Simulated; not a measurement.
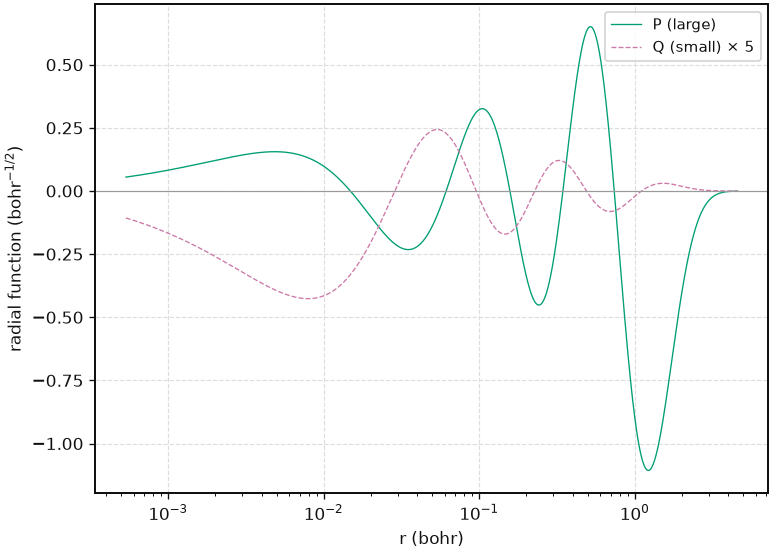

Pu¹⁰⁺ (Z = 94, 84 electrons) in the configuration [Xe] 4f14 5d10 6s2 6p4 (6p1/2: 2, 6p3/2: 2). All numbers are computed, not measured: Dirac Kohn-Sham, PBE, spin-unpolarised, spherical densities, finite nucleus (the in-house radial solver).

The plot shows the large and small radial components of one occupied spinor.

Which spinor (n, l, j) is it?

Answer. It is 6s1/2. The spinor has κ = −1: the large component has l = 0 and 5 radial nodes (r = 0.0148, 0.0612, 0.157, 0.345 and 0.738 bohr), the small one has l = 1. The small component carries 0.042 % of the norm; ⟨r⟩ = 1.27 bohr and the eigenvalue is −186.1 eV. The nodes of P give n − l − 1 and its extent picks the shell; Q has as many nodes as P for κ < 0 and one more for κ > 0.

The run behind this took 0.24 s (wall time) on one thread (processor not recorded).
